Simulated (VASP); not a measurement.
# A VASP study of VCrO4 (optB86b-vdW + U): structure first, properties next, part 5 of 8

How well does optB86b-vdW + U reproduce what experiment finds for VCrO4? The cell is relaxed first, and properties follow on it. The start is a cell from a database of measured crystal structures.

VASP 6.6.1; optB86b-vdW, DFT+U (Cr d 4 eV, V d 5 eV), spin-polarised from a ferromagnetic start; plane waves and PAW (V_sv, Cr_pv, O).

Still holding for the runs below: The magnetic state follows from one typed start and may not be the lowest.

So far, gap on the k-mesh (eV): step 2 (full relaxation (optB86b-vdW + U)) 2.12; step 3 (second relaxation) 2.12. The relaxed cell has a, b, c = 5.646, 8.285, 6.103 Å (conventional setting).

### 5. Band structure (optB86b-vdW + U)

The mesh alone shows little of the dispersion and can miss band extrema, so KPOINTS_OPT adds a path through the symmetry points after the self-consistent cycle.

Contents of INCAR:

```
SYSTEM = VCrO4
PREC = Accurate
ENCUT = 520
EDIFF = 1E-06
NELM = 100
ISMEAR = 0
SIGMA = 0.05
LREAL = .FALSE.
ALGO = Normal
GGA = MK
AGGAC = 0
LUSE_VDW = .TRUE.
PARAM1 = 0.1234
PARAM2 = 1
LASPH = .TRUE.
NBANDS = 87
ISPIN = 2
MAGMOM = 0.154 0.154 2.915 2.915 -0.046 -0.046 -0.046 -0.046 -0.035 -0.035 -0.035 -0.035
LDAU = .TRUE.
LDAUTYPE = 2
LDAUL = 2 2 -1
LDAUU = 5 4 0
LDAUJ = 0 0 0
LDAUPRINT = 1
LMAXMIX = 4
LORBIT = 11
LWAVE = .FALSE.
LCHARG = .FALSE.
KPAR = 4
NCORE = 2
```

Contents of POSCAR:

```
VCrO4
1.0
    2.8230055340     -4.1427358862      0.0000000000
    2.8230055340      4.1427358862      0.0000000000
    0.0000000000      0.0000000000      6.1030386435
V Cr O
2 2 8
Direct
    0.6412579368      0.3587420632      0.2500000000
    0.3587420632      0.6412579368      0.7500000000
    0.0000000000      0.0000000000      0.0000000000
    0.0000000000      0.0000000000      0.5000000000
    0.7612762714      0.2387237286      0.0269905369
    0.2387237286      0.7612762714      0.5269905369
    0.2387237286      0.7612762714      0.9730094631
    0.7612762714      0.2387237286      0.4730094631
    0.7855612089      0.7478143723      0.2500000000
    0.2144387911      0.2521856277      0.7500000000
    0.7478143723      0.7855612089      0.7500000000
    0.2521856277      0.2144387911      0.2500000000
```

Contents of KPOINTS:

```
Automatic mesh
0
Gamma
4 4 3
0 0 0
```

Contents of KPOINTS_OPT:

```
Line mode
12
Line-mode
Reciprocal
  0.00000000   0.00000000   0.00000000 GAMMA
  0.36608844   0.36608844   0.00000000 X

  0.36608844   0.36608844   0.00000000 X
  0.00000000   0.50000000   0.00000000 S

  0.00000000   0.50000000   0.00000000 S
  0.00000000   0.50000000   0.50000000 R

  0.00000000   0.50000000   0.50000000 R
  0.36608844   0.36608844   0.50000000 A

  0.36608844   0.36608844   0.50000000 A
  0.00000000   0.00000000   0.50000000 Z

  0.00000000   0.00000000   0.50000000 Z
  0.00000000   0.00000000   0.00000000 GAMMA

  0.00000000   0.00000000   0.00000000 GAMMA
 -0.50000000   0.50000000   0.00000000 Y

 -0.50000000   0.50000000   0.00000000 Y
 -0.36608844   0.63391156   0.00000000 X1

 -0.36608844   0.63391156   0.00000000 X1
 -0.36608844   0.63391156   0.50000000 A1

 -0.36608844   0.63391156   0.50000000 A1
 -0.50000000   0.50000000   0.50000000 T

 -0.50000000   0.50000000   0.50000000 T
 -0.50000000   0.50000000   0.00000000 Y

  0.00000000   0.00000000   0.50000000 Z
 -0.50000000   0.50000000   0.50000000 T
```

PAW data sets: V_sv, Cr_pv and O (PBE family, release 64).

On the command line:

```
mpirun -np 8 vasp_std
```

Output:

```text
[... set-up lines as in an earlier step ...]
 entering main loop
       N       E                     dE             d eps       ncg     rms          rms(c)
DAV:   1     0.129006000161E+04    0.12901E+04   -0.50658E+04  4872   0.120E+03
DAV:   2     0.185905083211E+02   -0.12715E+04   -0.11759E+04  4930   0.399E+02
DAV:   3    -0.917918716265E+02   -0.11038E+03   -0.10744E+03  5459   0.134E+02
DAV:   4    -0.938623009458E+02   -0.20704E+01   -0.20563E+01  5592   0.193E+01
DAV:   5    -0.938838554890E+02   -0.21555E-01   -0.21491E-01  5738   0.202E+00    0.698E+01
DAV:   6    -0.744212530023E+02    0.19463E+02   -0.88418E+01  5802   0.696E+01    0.424E+01
DAV:   7    -0.709046446577E+02    0.35166E+01   -0.67294E+01  5236   0.690E+01    0.354E+01
DAV:   8    -0.658385402413E+02    0.50661E+01   -0.73552E+00  5168   0.158E+01    0.191E+01
DAV:   9    -0.638185757358E+02    0.20200E+01   -0.16891E+00  6059   0.119E+01    0.487E+00
DAV:  10    -0.639139015172E+02   -0.95326E-01   -0.50011E-01  5194   0.288E+00    0.292E+00
DAV:  11    -0.638954032263E+02    0.18498E-01   -0.12350E-01  5155   0.160E+00    0.732E-01
DAV:  12    -0.638961055575E+02   -0.70233E-03   -0.11001E-02  5374   0.615E-01    0.352E-01
DAV:  13    -0.638965194837E+02   -0.41393E-03   -0.33715E-03  5262   0.246E-01    0.206E-01
DAV:  14    -0.638974599185E+02   -0.94043E-03   -0.56150E-04  5221   0.102E-01    0.122E-01
DAV:  15    -0.638975964170E+02   -0.13650E-03   -0.13071E-04  5192   0.490E-02    0.674E-02
DAV:  16    -0.638977086781E+02   -0.11226E-03   -0.10973E-04  5195   0.463E-02    0.267E-02
DAV:  17    -0.638977242010E+02   -0.15523E-04   -0.25944E-05  5063   0.226E-02    0.215E-02
DAV:  18    -0.638977264868E+02   -0.22858E-05   -0.96012E-06  4916   0.185E-02    0.105E-02
DAV:  19    -0.638977281549E+02   -0.16681E-05   -0.41006E-06  4217   0.678E-03    0.570E-03
DAV:  20    -0.638977286451E+02   -0.49021E-06   -0.72829E-07  2906   0.394E-03
   1 F= -.63897729E+02 E0= -.63897729E+02  d E =-.479939E-18  mag=     6.0000
 Start KPOINTS_OPT (optional k-point list driver)
k-point batch [1-14\144]
       N       E                     dE             ncg
DAV:   1    -0.992931033488E+03   -0.21939E+05     4944
DAV:   2    -0.179311735340E+05   -0.16938E+05     4951
DAV:   3    -0.193313069230E+05   -0.14001E+04     5578
DAV:   4    -0.193597646774E+05   -0.28458E+02     5752
DAV:   5    -0.193599654443E+05   -0.20077E+00     5297
DAV:   6    -0.193599680908E+05   -0.26465E-02     5519
DAV:   7    -0.193599681603E+05   -0.69487E-04     4973
DAV:   8    -0.193599681626E+05   -0.22890E-05     4069
DAV:   9    -0.193599681627E+05   -0.96858E-07     3503
[...]
k-point batch [141-144\144]
       N       E                     dE             ncg
DAV:   1     0.180362931123E+05   -0.10855E+05     1400
DAV:   2     0.132051891377E+05   -0.48311E+04     1408
DAV:   3     0.128081391436E+05   -0.39705E+03     1634
DAV:   4     0.128000187010E+05   -0.81204E+01     1616
DAV:   5     0.127999611309E+05   -0.57570E-01     1487
DAV:   6     0.127999603784E+05   -0.75254E-03     1555
DAV:   7     0.127999603589E+05   -0.19486E-04     1438
DAV:   8     0.127999603583E+05   -0.62456E-06     1115
```

The job ended after 7.2 min (8 MPI ranks of AMD EPYC 7R43, shared host; peak memory 4 GiB).

Parts of OUTCAR (step 5):

```text
   k-points           NKPTS =     14   k-points in BZ     NKDIM =     14   number of bands    NBANDS=     87

   NELECT =      98.0000    total number of electrons

atom =   1  type =  1  l = 2

 onsite density matrix

spin component  1

  0.3267  0.0000  0.0000  0.0000  0.0000
  0.0000  0.4517 -0.0000  0.0000 -0.0000
  0.0000 -0.0000  0.3032 -0.0000 -0.0731
  0.0000  0.0000 -0.0000  0.2513  0.0000
  0.0000 -0.0000 -0.0731  0.0000  0.2951

spin component  2

  0.3000  0.0000  0.0000  0.0000 -0.0000
  0.0000  0.4227 -0.0000  0.0000  0.0000
  0.0000 -0.0000  0.3018 -0.0000 -0.0661
  0.0000  0.0000 -0.0000  0.2073  0.0000
 -0.0000  0.0000 -0.0661  0.0000  0.2470

 occupancies and eigenvectors

  o =  0.2028  v =  0.0000  0.0000  0.0000  0.0000  0.0000  0.0000 -0.0000 -0.5555  0.0000 -0.8315      0.0000  0.0000  0.0000  0.0000  0.0000  0.0000  0.0000  0.0000  0.0000  0.0000
  o =  0.2073  v =  0.0000  0.0000  0.0000  0.0000  0.0000  0.0000 -0.0000  0.0000  1.0000  0.0000      0.0000  0.0000  0.0000  0.0000  0.0000  0.0000  0.0000  0.0000  0.0000  0.0000
  o =  0.2259  v =  0.0000 -0.0000  0.6875 -0.0000  0.7262  0.0000  0.0000  0.0000  0.0000  0.0000      0.0000  0.0000  0.0000  0.0000  0.0000  0.0000  0.0000  0.0000  0.0000  0.0000
  o =  0.2513  v =  0.0000  0.0000 -0.0000 -1.0000 -0.0000  0.0000  0.0000  0.0000  0.0000  0.0000      0.0000  0.0000  0.0000  0.0000  0.0000  0.0000  0.0000  0.0000  0.0000  0.0000
  o =  0.3000  v =  0.0000  0.0000  0.0000  0.0000  0.0000  1.0000  0.0000  0.0000  0.0000  0.0000      0.0000  0.0000  0.0000  0.0000  0.0000  0.0000  0.0000  0.0000  0.0000  0.0000
  o =  0.3267  v =  1.0000  0.0000  0.0000  0.0000  0.0000  0.0000  0.0000  0.0000  0.0000  0.0000      0.0000  0.0000  0.0000  0.0000  0.0000  0.0000  0.0000  0.0000  0.0000  0.0000
  o =  0.3459  v =  0.0000  0.0000  0.0000  0.0000  0.0000  0.0000 -0.0000  0.8315 -0.0000 -0.5555      0.0000  0.0000  0.0000  0.0000  0.0000  0.0000  0.0000  0.0000  0.0000  0.0000
  o =  0.3724  v =  0.0000  0.0000 -0.7262 -0.0000  0.6875  0.0000  0.0000  0.0000  0.0000  0.0000      0.0000  0.0000  0.0000  0.0000  0.0000  0.0000  0.0000  0.0000  0.0000  0.0000
  o =  0.4227  v =  0.0000  0.0000  0.0000  0.0000  0.0000  0.0000 -1.0000 -0.0000 -0.0000  0.0000      0.0000  0.0000  0.0000  0.0000  0.0000  0.0000  0.0000  0.0000  0.0000  0.0000
  o =  0.4517  v =  0.0000  1.0000  0.0000  0.0000 -0.0000  0.0000  0.0000  0.0000  0.0000  0.0000      0.0000  0.0000  0.0000  0.0000  0.0000  0.0000  0.0000  0.0000  0.0000  0.0000

atom =   2  type =  1  l = 2

 onsite density matrix

spin component  1

  0.3267  0.0000  0.0000  0.0000  0.0000
  0.0000  0.4517  0.0000  0.0000 -0.0000
  0.0000  0.0000  0.3032 -0.0000 -0.0731
  0.0000  0.0000 -0.0000  0.2513  0.0000
  0.0000 -0.0000 -0.0731  0.0000  0.2951

spin component  2

  0.3000  0.0000  0.0000  0.0000 -0.0000
  0.0000  0.4227  0.0000  0.0000  0.0000
  0.0000  0.0000  0.3018 -0.0000 -0.0661
  0.0000  0.0000 -0.0000  0.2073  0.0000
 -0.0000  0.0000 -0.0661  0.0000  0.2470

 occupancies and eigenvectors

  o =  0.2028  v =  0.0000  0.0000  0.0000  0.0000  0.0000  0.0000  0.0000 -0.5555 -0.0000 -0.8315      0.0000  0.0000  0.0000  0.0000  0.0000  0.0000  0.0000  0.0000  0.0000  0.0000
  o =  0.2073  v =  0.0000  0.0000  0.0000  0.0000  0.0000  0.0000  0.0000 -0.0000  1.0000 -0.0000      0.0000  0.0000  0.0000  0.0000  0.0000  0.0000  0.0000  0.0000  0.0000  0.0000
  o =  0.2259  v =  0.0000 -0.0000  0.6875 -0.0000  0.7262  0.0000  0.0000  0.0000  0.0000  0.0000      0.0000  0.0000  0.0000  0.0000  0.0000  0.0000  0.0000  0.0000  0.0000  0.0000
  o =  0.2513  v =  0.0000 -0.0000 -0.0000 -1.0000 -0.0000  0.0000  0.0000  0.0000  0.0000  0.0000      0.0000  0.0000  0.0000  0.0000  0.0000  0.0000  0.0000  0.0000  0.0000  0.0000
  o =  0.3000  v =  0.0000  0.0000  0.0000  0.0000  0.0000  1.0000  0.0000  0.0000  0.0000  0.0000      0.0000  0.0000  0.0000  0.0000  0.0000  0.0000  0.0000  0.0000  0.0000  0.0000
[...]
0.0000 -0.1124 -0.2823  0.0000  0.4944

spin component  2

 occupancies and eigenvectors

  o =  0.0383  v =  0.0000  0.0000  0.0000  0.0000  0.0000 -0.0000  0.2603 -0.8356  0.0000  0.4838      0.0000  0.0000  0.0000  0.0000  0.0000  0.0000  0.0000  0.0000  0.0000  0.0000
  o =  0.0457  v =  0.0000  0.0000  0.0000  0.0000  0.0000 -0.9901  0.0000  0.0000  0.1405 -0.0000      0.0000  0.0000  0.0000  0.0000  0.0000  0.0000  0.0000  0.0000  0.0000  0.0000
  o =  0.0498  v =  0.0000  0.0000  0.0000  0.0000  0.0000 -0.0000 -0.9409 -0.1070  0.0000  0.3213      0.0000  0.0000  0.0000  0.0000  0.0000  0.0000  0.0000  0.0000  0.0000  0.0000
  o =  0.1938  v =  0.0000  0.0000  0.0000  0.0000  0.0000 -0.1405  0.0000 -0.0000 -0.9901 -0.0000      0.0000  0.0000  0.0000  0.0000  0.0000  0.0000  0.0000  0.0000  0.0000  0.0000
  o =  0.2012  v =  0.0000  0.0000  0.0000  0.0000  0.0000 -0.0000  0.2167  0.5388 -0.0000  0.8141      0.0000  0.0000  0.0000  0.0000  0.0000  0.0000  0.0000  0.0000  0.0000  0.0000
  o =  0.2804  v = -0.1353  0.0000  0.0000 -0.9908  0.0000  0.0000  0.0000  0.0000  0.0000  0.0000      0.0000  0.0000  0.0000  0.0000  0.0000  0.0000  0.0000  0.0000  0.0000  0.0000
  o =  0.2916  v =  0.0000 -0.2050 -0.5159  0.0000 -0.8318  0.0000  0.0000  0.0000  0.0000  0.0000      0.0000  0.0000  0.0000  0.0000  0.0000  0.0000  0.0000  0.0000  0.0000  0.0000
  o =  0.9434  v = -0.9908  0.0000  0.0000  0.1353  0.0000  0.0000  0.0000  0.0000  0.0000  0.0000      0.0000  0.0000  0.0000  0.0000  0.0000  0.0000  0.0000  0.0000  0.0000  0.0000
  o =  0.9448  v =  0.0000 -0.8984  0.4365  0.0000 -0.0493  0.0000  0.0000  0.0000  0.0000  0.0000      0.0000  0.0000  0.0000  0.0000  0.0000  0.0000  0.0000  0.0000  0.0000  0.0000
  o =  0.9496  v =  0.0000 -0.3885 -0.7371  0.0000  0.5530  0.0000  0.0000  0.0000  0.0000  0.0000      0.0000  0.0000  0.0000  0.0000  0.0000  0.0000  0.0000  0.0000  0.0000  0.0000

 E-fermi :   2.9658

 spin component 1
 k-point     1 :       0.0000    0.0000    0.0000
  band No.  band energies     occupation
    ...
     48       1.4991      1.00000
     49       1.5176      1.00000
     50       1.6566      1.00000
     51       1.8459      1.00000
     52       2.4288      1.00000
     53       4.7956      0.00000
     54       5.2499      0.00000
     55       5.4661      0.00000
     56       5.6562      0.00000
     57       6.0965      0.00000
    ...

 k-point     2 :       0.2500    0.0000    0.0000
  band No.  band energies     occupation
    ...
     48       1.5404      1.00000
     49       1.7272      1.00000
     50       1.7537      1.00000
     51       2.1687      1.00000
     52       2.3438      1.00000
     53       4.8792      0.00000
     54       5.4304      0.00000
     55       5.6123      0.00000
     56       5.7462      0.00000
     57       5.8405      0.00000
    ...

Total vdW correction in eV:     18.8363032

  Total        0.0130750      0.0946791      0.1039952      0.0000000      0.0000000      0.0000000
  in kB        0.1467499      1.0626480      1.1672092      0.0000000      0.0000000      0.0000000
  external PRESSURE =       0.7922023 kB  Pullay stress =       0.0000000 kB

 POSITION                                       TOTAL-FORCE (eV/Angst)
 -----------------------------------------------------------------------------------
      2.82301     -1.17039      1.52576        -0.000000      0.008894      0.000000
      2.82301      1.17039      4.57728        -0.000000     -0.008894      0.000000
      0.00000      0.00000      0.00000        -0.000000     -0.000000      0.000000
      0.00000      0.00000      3.05152        -0.000000     -0.000000      0.000000
      2.82301     -2.16480      0.16472        -0.000000     -0.002413      0.000270
      2.82301      2.16480      3.21624        -0.000000      0.002413      0.000270
      2.82301      2.16480      5.93831        -0.000000      0.002413     -0.000270
      2.82301     -2.16480      2.88680        -0.000000     -0.002413     -0.000270
      4.32873     -0.15638      1.52576        -0.005058      0.007610      0.000000
      1.31728      0.15638      4.57728         0.005058     -0.007610     -0.000000
      4.32873      0.15638      4.57728        -0.005058     -0.007610     -0.000000
      1.31728     -0.15638      1.52576         0.005058      0.007610      0.000000
 -----------------------------------------------------------------------------------
    total drift:                                0.000000      0.000000     -0.000000

  FREE ENERGIE OF THE ION-ELECTRON SYSTEM (eV)
  ---------------------------------------------------
  free  energy   TOTEN  =       -63.8977286451 eV

  energy  without entropy=      -63.8977286451  energy(sigma->0) =      -63.89772865

Total vdW correction in eV:     18.8362936

[... 12 parts as in an earlier step ...]

[... 12 further parts left out ...]
```

This step gave:

```yaml
bands: 87
fermi_energy: 2.966 eV
pressure: 0.07922 GPa
least_gap_on_mesh_and_path: 2.122 eV
least_direct_gap_on_mesh_and_path: 2.346 eV
```

Spin up. The electronic bands at the labelled points (eV, zero at the valence-band top; v1 is the highest filled band, c1 the lowest empty one):

```csv
point,v4,v3,v2,v1,c1,c2,c3,c4
Γ,-1.16,-1.02,-0.83,-0.25,2.12,2.58,2.79,2.98
X,-1.04,-0.69,-0.30,-0.24,2.47,2.84,2.88,2.99
S,-0.93,-0.92,-0.62,-0.07,2.27,2.91,3.23,3.27
R,-0.87,-0.87,-0.38,-0.38,2.64,2.64,2.87,2.87
A,-0.83,-0.83,-0.28,-0.28,2.72,2.72,2.80,2.80
Z,-0.93,-0.93,-0.62,-0.62,2.55,2.55,2.67,2.67
Γ,-1.16,-1.02,-0.83,-0.25,2.12,2.58,2.79,2.98
Y,-0.85,-0.80,-0.79,0.00,2.59,2.72,2.84,3.04
X1,-1.04,-0.69,-0.30,-0.24,2.47,2.84,2.88,2.99
A1,-0.83,-0.83,-0.28,-0.28,2.72,2.72,2.80,2.80
T,-0.74,-0.74,-0.34,-0.34,2.68,2.68,2.94,2.94
Y,-0.85,-0.80,-0.79,0.00,2.59,2.72,2.84,3.04
jump to Z,-0.93,-0.93,-0.62,-0.62,2.55,2.55,2.67,2.67
T,-0.74,-0.74,-0.34,-0.34,2.68,2.68,2.94,2.94
```

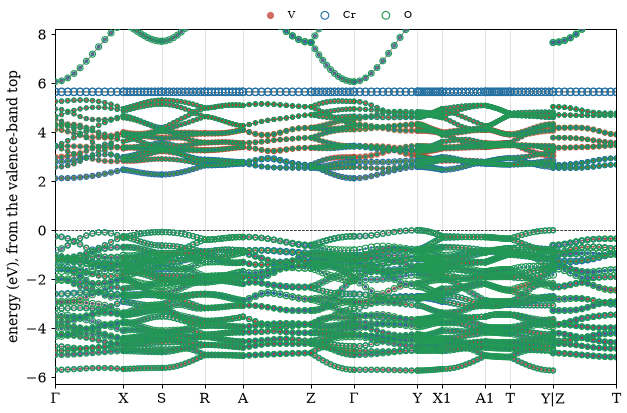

Electronic bands along the path; dots are coloured as in the legend, and their area grows with the weight.

Spin down. Electronic bands along the path, in eV, zero at the valence-band top; v1 is the highest filled band, c1 the lowest empty one:

```csv
point,v4,v3,v2,v1,c1,c2,c3,c4
Γ,-1.54,-1.23,-0.86,-0.64,2.65,2.96,3.05,3.27
X,-1.37,-1.21,-1.13,-1.03,2.85,3.05,3.25,3.39
S,-1.50,-1.20,-1.13,-0.96,2.98,3.09,3.26,3.51
R,-1.43,-1.43,-1.18,-1.18,3.12,3.12,3.39,3.39
A,-1.36,-1.36,-1.08,-1.08,3.04,3.04,3.34,3.34
Z,-1.28,-1.28,-0.77,-0.77,2.92,2.92,3.25,3.25
Γ,-1.54,-1.23,-0.86,-0.64,2.65,2.96,3.05,3.27
Y,-1.26,-1.14,-1.08,-0.80,2.64,2.99,3.37,3.47
X1,-1.37,-1.21,-1.13,-1.03,2.85,3.05,3.25,3.39
A1,-1.36,-1.36,-1.08,-1.08,3.04,3.04,3.34,3.34
T,-1.33,-1.33,-0.93,-0.93,2.96,2.96,3.30,3.30
Y,-1.26,-1.14,-1.08,-0.80,2.64,2.99,3.37,3.47
jump to Z,-1.28,-1.28,-0.77,-0.77,2.92,2.92,3.25,3.25
T,-1.33,-1.33,-0.93,-0.93,2.96,2.96,3.30,3.30
```

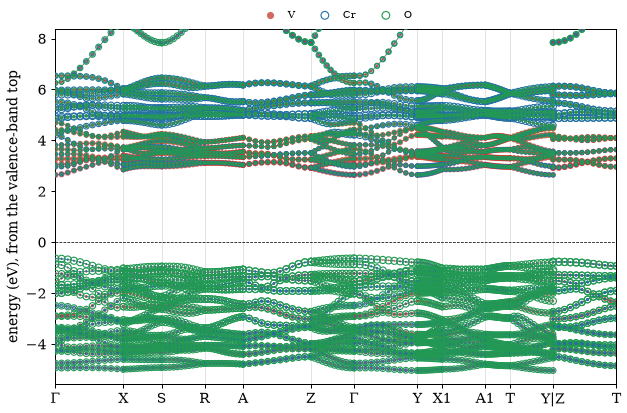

Electronic bands along the path; dots are coloured as in the legend, and their area grows with the weight.

The path finds the gap of the mesh within 0.02 eV, so the mesh comes close to both band edges.

(Continued in part 6 of 8.)

[Lines on the potential files, build, host, timing and source positions are cut from VASP's logs without a mark.]

[Logs are printed without paths, hosts, clocks, repeated set-up lines and the standing remarks that a program may print on its own settings, such as how far it seeks lower states.]

[Hosts, paths, dates, database ids (printed as entryN), source tags and the programs' standing remarks are cut or masked in the printed files.]

[A measured line is paired with the nearest computed mode of its activity, which favours agreement.]

[In band tables of VASP the shares of atoms and orbitals are scaled to a sum of 1 inside the atoms' spheres.]
